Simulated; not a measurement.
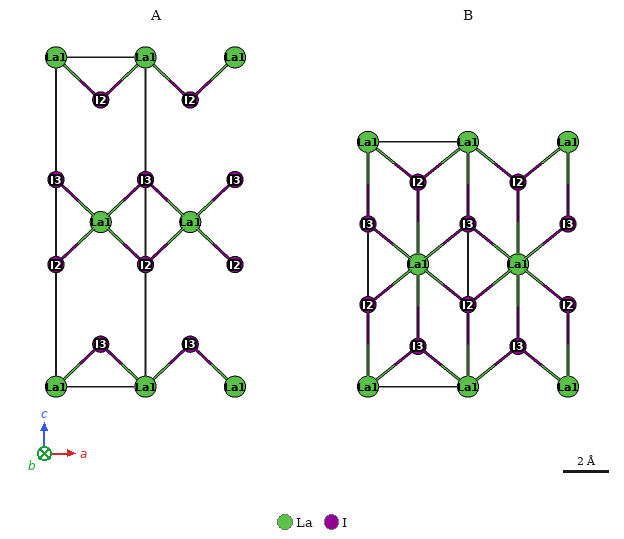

Two geometries of a crystal of LaI₂ (a generated structure, set up in I4/mmm) (coarse preliminary run), drawn at one scale. One is the start of a relaxation, the other its converged end. Style: ball-and-stick. Shown: the conventional cell (2 times the calculation's cell), repeated 2 × 1 × 1 with one cell outlined, along the b axis. Lengths and directions refer to the drawn axes.

These are results of DFT r2SCAN, scalar-relativistic, plane waves, PAW, not measurements. (plane-wave cutoff 500 eV; k-point mesh 6 × 6 × 6; occupations gaussian; smearing width 0.1 eV; no spin polarisation; cell and atoms relaxed; force threshold 0.05 eV/Å; at most 80 steps)

Which of the two is the end point?

Structure A is the relaxed one. The largest moves relative to the cell, 0.52 Å, are those of I2 and I3. I2 goes along +c. La stays in place. Cell: a = b 4.445 → 3.978 Å (−10.5 %), c 10.878 → 14.634 Å (+34.5 %). Volume +7.7 %. Among the contacts that change: La1–I2 3.647 → 5.429 Å, La1–I2 (another image) 3.618 → 3.388 Å. Bonds break: La1–I2 (3.65 → 5.43 Å), La1–I3 (3.65 → 5.43 Å). Among the angles between lasting bonds that change: La1–I2–La1 120.6° → 112.2°, La1–I2–La1 75.8° → 71.9°. The space group stays I4/mmm (No. 139). The energy falls by 259 meV per atom in 9 accepted moves (11 points after the start). The largest force component goes from 0.7 to 0.039 eV/Å. The pressure goes from −2.09 to −0.09 GPa. At 2 points the geometry stayed and the basis and grid were re-selected for the new cell (energy shift of 5.8 meV per atom at most each time).

Limits of the set-up: an odd number of electrons was run without spin polarisation, which fails if the electron would localise.

Timing: the r2SCAN cell relaxation behind this (3 atoms in its input) took 1.9 min of wall time on 2 threads of Arm Neoverse V1, with a peak memory of 1.5 GiB. The command was `dft run input.yaml --threads 2 --pin off --max-ram 5632MiB --backend cpu --events-out ev --progress --plain --runs-dir out`. The host was shared, and the program was a development build.
